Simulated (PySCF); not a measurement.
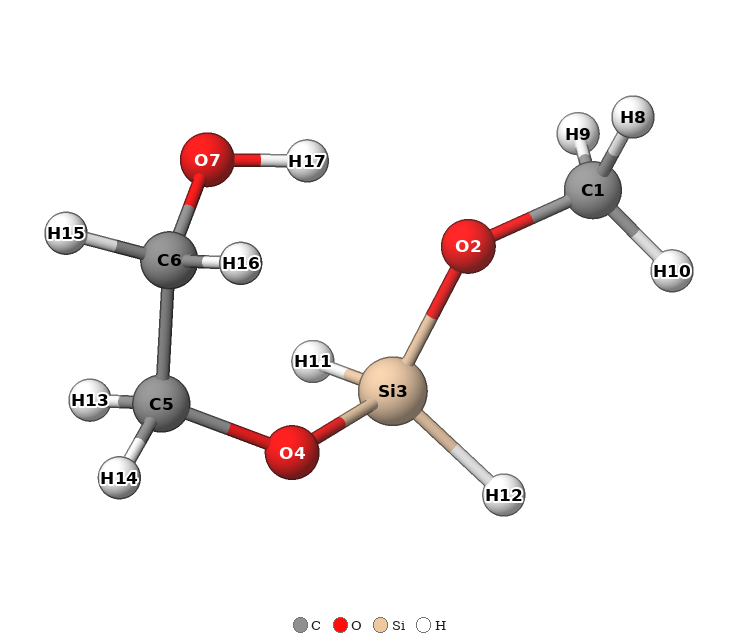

Computed geometry: PBE0-D3(BJ)/def2-SVP optimisation. No frequency run is at hand to confirm it as a minimum. Method: B3LYP/pcJ-1 indirect spin-spin coupling, non-relativistic, gas phase (PySCF 2.14.0). Isotopes: 13C, 1H, 17O, 29Si.

Give the spin–spin coupling constants of these pairs, with the number of bonds between them: O2/Si3, Si3/H11, Si3/O4, Si3/H14, Si3/H13.

| pair | bonds apart | J (Hz) |
| --- | --- | --- |
| O2, Si3 | 1 | −28.6 |
| Si3, H11 | 1 | −265.0 |
| Si3, O4 | 1 | −30.6 |
| Si3, H14 | 3 | −15.7 |
| Si3, H13 | 3 | −1.7 |

The B3LYP/pcJ-1 indirect spin-spin coupling run behind this (17 atoms in its input) needed 98 s of wall time on one thread of Arm Neoverse V2, with a peak memory of 1.3 GiB. The host was shared with other jobs.
